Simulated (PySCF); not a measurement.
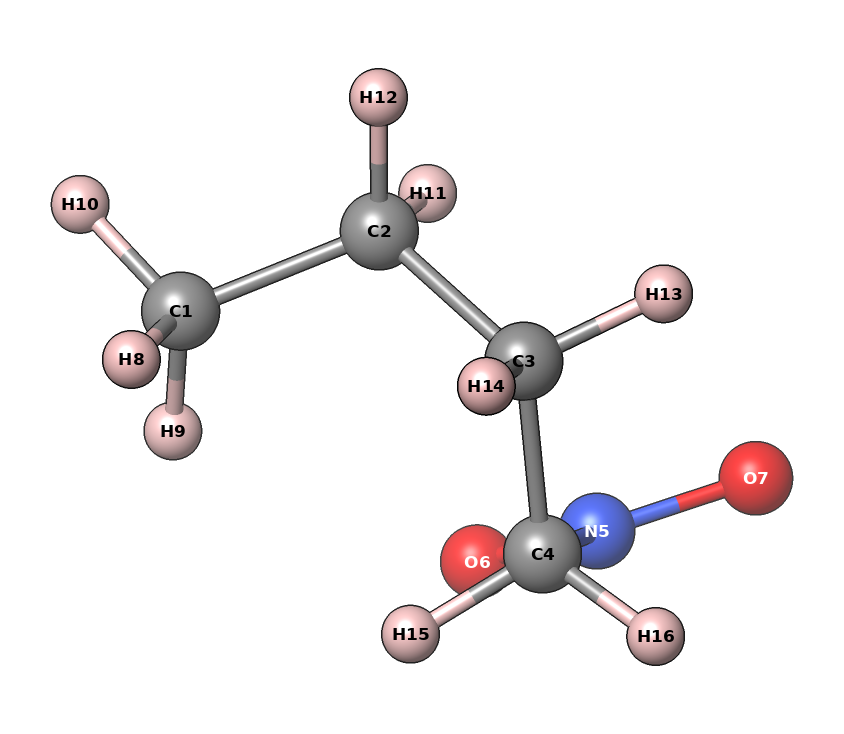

N5 lies behind C4. The molecule seen a little off the C4–N5 bond, C4 in front. Atoms fade into the background with distance from the viewer. The geometry was computed by an optimisation with PBE0-D3(BJ)/def2-SVP. No frequency run is at hand to confirm it as a minimum.

What is the torsion angle C3–C4–N5–O6? The sign is positive where the front bond must turn clockwise to cover the back bond.

Answer. −107°, anticlinal.

Run time: the PBE0-D3(BJ)/def2-SVP geometry optimisation behind this (16 atoms in its input) took 87 s of wall time on one thread of Arm Neoverse N1, with a peak memory of 0.63 GiB. The host was shared with other jobs.
